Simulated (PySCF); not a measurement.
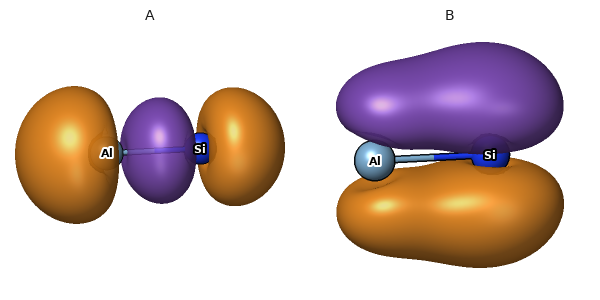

AlSi (quartet). Two frontier α-spin orbitals, each drawn at the value that holds 80 % of its norm (orange and purple are the two phases), in no order; of a degenerate pair one member is drawn.

Level of theory: PBE0/6-311G(d,p), non-relativistic, at a bond length of 2.431 Å (PySCF).

### Label each orbital by symmetry, say whether it is occupied, and order them by energy.

Orbital B: π, occupied in this spin, −5.84 eV; mainly on Si (75 %).
Orbital A: σ, occupied in this spin, −5.80 eV; shared between the atoms (Al 55 %, Si 45 %).
